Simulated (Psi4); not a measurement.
**CH6F2Si2: energy and gradient calculation**

CH6F2Si2, SMILES C[SiH](F)[SiH2]F, computed with HF/cc-pVDZ, RHF (Psi4 1.11).

The geometry comes from this level: PBE0-D4/def2-TZVP.

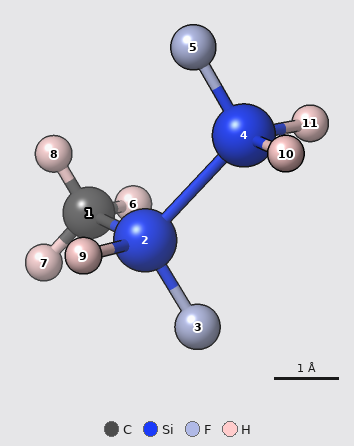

Figure 1. The structure as given in the input (ball-and-stick view, seen at a tilt; atoms are numbered from 1 in the order of the input). Bond lengths as drawn: C–H 1.09 Å, C–Si 1.86 Å, F–Si 1.61 Å, H–Si 1.49 Å and Si–Si 2.36 Å.

## Input file (job.py)
```python
import psi4

psi4.set_memory(1600000000)
psi4.set_num_threads(1)
psi4.set_output_file('output.dat', False)

m = psi4.geometry("""
C     -1.172300    -0.839300     0.962300
Si     0.466800     0.003600     0.729000
F      1.654500    -1.044300     1.022200
Si     0.760000     0.771600    -1.478500
F     -0.457100     1.771400    -1.814600
H     -1.281100    -1.689700     0.285600
H     -1.285000    -1.195600     1.988900
H     -1.982400    -0.134000     0.754700
H      0.620900     1.121300     1.699400
H      2.029400     1.521500    -1.666500
H      0.711500    -0.343500    -2.462100
symmetry c1
""")

psi4.set_options({
    'basis': 'cc-pVDZ',
    'reference': 'rhf',
    'scf_type': 'df',
    'orbital_optimizer_package': 'ooo',
})

E = psi4.gradient('scf')
print('gradient / Eh bohr^-1')
print(E.np.round(6))
for k, v in sorted(psi4.core.scalar_variables().items()):
    print(f'{k:45s} {v:18.10f}')
```

Launch command:
```bash
python job.py
```

## Output
```
Psi4 1.11 release

gradient() will perform analytic gradient computation.

   => Loading Basis Set <=

    Name: CC-PVDZ
    Role: ORBITAL
    Keyword: BASIS

         ---------------------------------------------------------
                                   SCF
                              RHF Reference
                        1 Threads,   1525 MiB Core
         ---------------------------------------------------------

  ==> Geometry <==

    Molecular point group: c1
    Full point group: C1

    Geometry (in Angstrom), charge = 0, multiplicity = 1:

       Center              X                  Y                   Z               Mass
    ------------   -----------------  -----------------  -----------------  -----------------
         C           -1.545586497879    -1.059878086058     1.175436210427    12.000000000000
         SI           0.093513502121    -0.216978086058     0.942136210427    27.976926534650
         F            1.281213502121    -1.264878086058     1.235336210427    18.998403162730
         SI           0.386713502121     0.551021913942    -1.265363789573    27.976926534650
         F           -0.830386497879     1.550821913942    -1.601463789573    18.998403162730
         H           -1.654386497879    -1.910278086058     0.498736210427     1.007825032230
         H           -1.658286497879    -1.416178086058     2.202036210427     1.007825032230
         H           -2.355686497879    -0.354578086058     0.967836210427     1.007825032230
         H            0.247613502121     0.900721913942     1.912536210427     1.007825032230
         H            1.656113502121     1.300921913942    -1.453363789573     1.007825032230
         H            0.338213502121    -0.564078086058    -2.248963789573     1.007825032230

  Running in c1 symmetry.

  Rotational constants: A =      0.15726  B =      0.05801  C =      0.04644 [cm^-1]
  Rotational constants: A =   4714.41871  B =   1739.05974  C =   1392.13750 [MHz]
  Nuclear repulsion =  299.558838826951671

  Charge       = 0
  Multiplicity = 1
  Electrons    = 58
  Nalpha       = 29
  Nbeta        = 29

  ==> Algorithm <==

  SCF Algorithm Type is DF.
  DIIS enabled.
  MOM disabled.
  Fractional occupation disabled.
  Guess Type is SAD.
  Energy threshold   = 1.00e-08
  Density threshold  = 1.00e-08
  Integral threshold = 1.00e-12

  ==> Primary Basis <==

  Basis Set: CC-PVDZ
    Blend: CC-PVDZ
    Number of shells: 52
    Number of basis functions: 108
    Number of Cartesian functions: 113
    Spherical Harmonics?: true
    Max angular momentum: 2

   => Loading Basis Set <=

    Name: (CC-PVDZ AUX)
    Role: JKFIT
    Keyword: DF_BASIS_SCF

  ==> Integral Setup <==

  DFHelper Memory: AOs need 0.053 GiB; user supplied 1.118 GiB.
  SCF_SUBTYPE=INCORE selected. In-core MEM_DF algorithm will be used.
  Using in-core AOs.

  ==> MemDFJK: Density-Fitted J/K Matrices <==

    J tasked:                   Yes
    K tasked:                   Yes
    wK tasked:                   No
    Memory [MiB]:              1144
    Algorithm:                 Core
    Schwarz Cutoff:           1E-12
    Mask sparsity (%):       3.1207
    Fitting Condition:        1E-10

   => Auxiliary Basis Set <=

  Basis Set: (CC-PVDZ AUX)
    Blend: CC-PVDZ-JKFIT
    Number of shells: 198
    Number of basis functions: 572
    Number of Cartesian functions: 653
    Spherical Harmonics?: true
    Max angular momentum: 3

  Minimum eigenvalue in the overlap matrix is 6.9441327343E-03.
  Reciprocal condition number of the overlap matrix is 1.3593237218E-03.
    Using symmetric orthogonalization.

  ==> Pre-Iterations <==

  SCF Guess: Superposition of Atomic Densities via on-the-fly atomic UHF (no occupation information).

   -------------------------
    Irrep   Nso     Nmo
   -------------------------
     A        108     108
   -------------------------
    Total     108     108
   -------------------------

  ==> Iterations <==

                           Total Energy        Delta E     RMS |[F,P]|

   @DF-RHF iter SAD:  -817.10873552389603   -8.17109e+02   0.00000e+00
   @DF-RHF iter   1:  -818.10326521763363   -8.18103e+02   4.46721e-03 ADIIS+DIIS
   @DF-RHF iter   2:  -818.19659809626296   -9.33329e-02   2.48653e-03 EDIIS+DIIS
   @DF-RHF iter   3:  -818.22254672588656   -2.59486e-02   3.83957e-04 ADIIS+DIIS
   @DF-RHF iter   4:  -818.22405946908816   -1.51274e-03   1.13537e-04 ADIIS+DIIS
   @DF-RHF iter   5:  -818.22418718206040   -1.27713e-04   2.62879e-05 DIIS
   @DF-RHF iter   6:  -818.22419479906034   -7.61700e-06   4.72676e-06 DIIS
   @DF-RHF iter   7:  -818.22419519230971   -3.93249e-07   1.23288e-06 DIIS
   @DF-RHF iter   8:  -818.22419520806011   -1.57504e-08   5.74558e-07 DIIS
   @DF-RHF iter   9:  -818.22419521001575   -1.95564e-09   1.69069e-07 DIIS
   @DF-RHF iter  10:  -818.22419521035772   -3.41970e-10   5.98038e-08 DIIS
   @DF-RHF iter  11:  -818.22419521040274   -4.50200e-11   1.36383e-08 DIIS
   @DF-RHF iter  12:  -818.22419521040274    0.00000e+00   4.93092e-09 Converged
  Energy and wave function converged.

  ==> Post-Iterations <==

    Orbital Energies [Eh]
    ---------------------

    Doubly Occupied:

       1A    -68.828643     2A    -68.826467     3A    -26.285561
       4A    -26.284382     5A    -11.230908     6A     -6.174559
       7A     -6.172496     8A     -4.282120     9A     -4.280124
      10A     -4.279810    11A     -4.279588    12A     -4.277693
      13A     -4.277557    14A     -1.585211    15A     -1.584223
      16A     -0.968188    17A     -0.782449    18A     -0.743491
      19A     -0.666373    20A     -0.664416    21A     -0.661780
      22A     -0.660004    23A     -0.628180    24A     -0.594723
      25A     -0.574046    26A     -0.562383    27A     -0.490634
      28A     -0.466709    29A     -0.406051

    Virtual:

      30A      0.098768    31A      0.138974    32A      0.189416
      33A      0.200102    34A      0.207172    35A      0.216887
      36A      0.245006    37A      0.245783    38A      0.267101
      39A      0.290386    40A      0.375413    41A      0.409864
      42A      0.439223    43A      0.445308    44A      0.469529
      45A      0.487378    46A      0.535552    47A      0.561738
      48A      0.584534    49A      0.588692    50A      0.617025
      51A      0.644855    52A      0.649416    53A      0.668950
      54A      0.699775    55A      0.715298    56A      0.768879
      57A      0.783565    58A      0.833476    59A      0.873697
      60A      0.887035    61A      0.931505    62A      0.996456
      63A      1.052185    64A      1.081921    65A      1.102067
      66A      1.146306    67A      1.300338    68A      1.327169
      69A      1.354571    70A      1.498988    71A      1.574144
      72A      1.583505    73A      1.590954    74A      1.601079
      75A      1.630365    76A      1.657977    77A      1.666723
      78A      1.736238    79A      1.755823    80A      1.765666
      81A      1.802462    82A      1.859258    83A      1.887987
      84A      1.907604    85A      1.919152    86A      2.005976
      87A      2.035467    88A      2.160966    89A      2.216885
      90A      2.220817    91A      2.288703    92A      2.411712
      93A      2.418561    94A      2.589615    95A      2.626220
      96A      2.745272    97A      2.794998    98A      2.803579
      99A      3.989674   100A      3.992277   101A      3.996262
     102A      3.999347   103A      4.033426   104A      4.057006
     105A      4.075179   106A      4.085057   107A      4.263129
     108A      4.308352

    Final Occupation by Irrep:
              A
    DOCC [    29 ]
    NA   [    29 ]
    NB   [    29 ]

  @DF-RHF Final Energy:  -818.22419521040308

   => Energetics <=

    Nuclear Repulsion Energy =            299.5588388269516713
    One-Electron Energy =               -1732.5285304820624788
    Two-Electron Energy =                 614.7454964447077828
    Total Energy =                       -818.2241952104030815

Computation Completed

Properties will be evaluated at   0.000000,   0.000000,   0.000000 [a0]

Properties computed using the SCF density matrix

 Multipole Moments:

 ------------------------------------------------------------------------------------
     Multipole            Electronic (a.u.)      Nuclear  (a.u.)        Total (a.u.)
 ------------------------------------------------------------------------------------

 L = 1.  Multiply by 2.5417464519 to convert [e a0] to [Debye]
 Dipole X            :          3.3538195           -3.6269832           -0.2731638
 Dipole Y            :          2.0073949           -2.1781531           -0.1707582
 Dipole Z            :         -1.9355338            2.0996751            0.1641413
 Magnitude           :                                                    0.3615511

 ------------------------------------------------------------------------------------

	total time  =          2 seconds =       0.03 minutes

         ------------------------------------------------------------
                                   SCF GRAD
         ------------------------------------------------------------

  ==> Geometry <==

    Molecular point group: c1
    Full point group: C1

    Geometry (in Angstrom), charge = 0, multiplicity = 1:

       Center              X                  Y                   Z               Mass
    ------------   -----------------  -----------------  -----------------  -----------------
         C           -1.545586497879    -1.059878086058     1.175436210427    12.000000000000
         SI           0.093513502121    -0.216978086058     0.942136210427    27.976926534650
         F            1.281213502121    -1.264878086058     1.235336210427    18.998403162730
         SI           0.386713502121     0.551021913942    -1.265363789573    27.976926534650
         F           -0.830386497879     1.550821913942    -1.601463789573    18.998403162730
         H           -1.654386497879    -1.910278086058     0.498736210427     1.007825032230
         H           -1.658286497879    -1.416178086058     2.202036210427     1.007825032230
         H           -2.355686497879    -0.354578086058     0.967836210427     1.007825032230
         H            0.247613502121     0.900721913942     1.912536210427     1.007825032230
         H            1.656113502121     1.300921913942    -1.453363789573     1.007825032230
         H            0.338213502121    -0.564078086058    -2.248963789573     1.007825032230

  Nuclear repulsion =  299.558838826951671

  ==> Basis Set <==

  Basis Set: CC-PVDZ
    Blend: CC-PVDZ
    Number of shells: 52
    Number of basis functions: 108
    Number of Cartesian functions: 113
    Spherical Harmonics?: true
    Max angular momentum: 2

  ==> DFJKGrad: Density-Fitted SCF Gradients <==

    Gradient:                    1
    J tasked:                  Yes
    K tasked:                  Yes
    wK tasked:                  No
    Integrals threads:           1
    Memory [MiB]:             1144
    Schwarz Cutoff:          1E-12
    Fitting Condition:       1E-10

   => Auxiliary Basis Set <=

  Basis Set: (CC-PVDZ AUX)
    Blend: CC-PVDZ-JKFIT
    Number of shells: 198
    Number of basis functions: 572
    Number of Cartesian functions: 653
    Spherical Harmonics?: true
    Max angular momentum: 3

  -Total Gradient:
     Atom            X                  Y                   Z
    ------   -----------------  -----------------  -----------------
       1        0.005778194531     0.003129534048    -0.001106520506
       2        0.013311700184    -0.019941840450     0.001643806512
       3       -0.017842746735     0.015873707997    -0.004242824142
       4       -0.021536901297     0.015111152174    -0.000685147108
       5        0.018434662668    -0.015032762707     0.004949982725
       6        0.000193830336     0.000498576218    -0.000107262617
       7        0.000212326309     0.000419638082    -0.000082766700
       8        0.000118170346    -0.000013465429    -0.000054241498
       9       -0.000401007502     0.000875698056     0.000607938755
      10        0.001207296426     0.000075526624    -0.000254078362
      11        0.000524474736    -0.000995764614    -0.000668887058

	total time  =          1 seconds =       0.02 minutes
```

## Standard output
```
gradient / Eh bohr^-1
[[ 5.7780e-03  3.1300e-03 -1.1070e-03]
 [ 1.3312e-02 -1.9942e-02  1.6440e-03]
 [-1.7843e-02  1.5874e-02 -4.2430e-03]
 [-2.1537e-02  1.5111e-02 -6.8500e-04]
 [ 1.8435e-02 -1.5033e-02  4.9500e-03]
 [ 1.9400e-04  4.9900e-04 -1.0700e-04]
 [ 2.1200e-04  4.2000e-04 -8.3000e-05]
 [ 1.1800e-04 -1.3000e-05 -5.4000e-05]
 [-4.0100e-04  8.7600e-04  6.0800e-04]
 [ 1.2070e-03  7.6000e-05 -2.5400e-04]
 [ 5.2400e-04 -9.9600e-04 -6.6900e-04]]
CURRENT ENERGY                                   -818.2241952104
CURRENT REFERENCE ENERGY                         -818.2241952104
HF KINETIC ENERGY                                 818.2265277942
HF POTENTIAL ENERGY                             -1636.4507230046
HF TOTAL ENERGY                                  -818.2241952104
HF VIRIAL RATIO                                     1.9999971492
NUCLEAR REPULSION ENERGY                          299.5588388270
ONE-ELECTRON ENERGY                             -1732.5285304821
SCF ITERATION ENERGY                             -818.2241952104
SCF ITERATIONS                                     12.0000000000
SCF TOTAL ENERGY                                 -818.2241952104
TWO-ELECTRON ENERGY                               614.7454964447
```

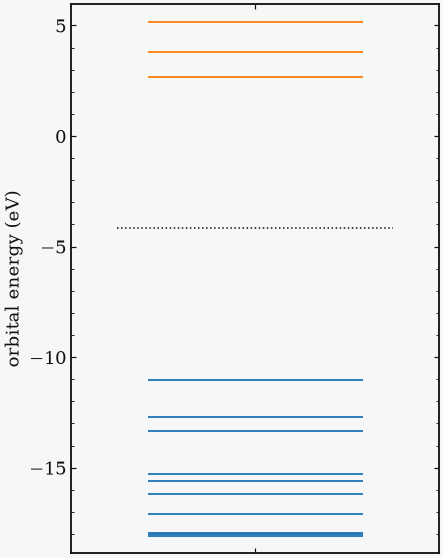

Figure 2. Orbital energies near the frontier; the dotted line parts filled from empty levels, and levels within 0.02 eV of each other stand side by side. Highest filled −11.05 eV, lowest empty 2.69 eV, 13.74 eV apart.

## Key numbers

```csv
quantity,value
outcome,converged
total energy,−818.224195 hartree
basis functions,108
largest force,1.353 eV/Å
HOMO,−11.05 eV
LUMO,2.69 eV
dipole moment,0.92 D
hardware,"1 thread of Intel Xeon (Granite Rapids), 12 GiB of memory available, shared host"
wall time,3.3 s
peak memory,0.28 GiB
```
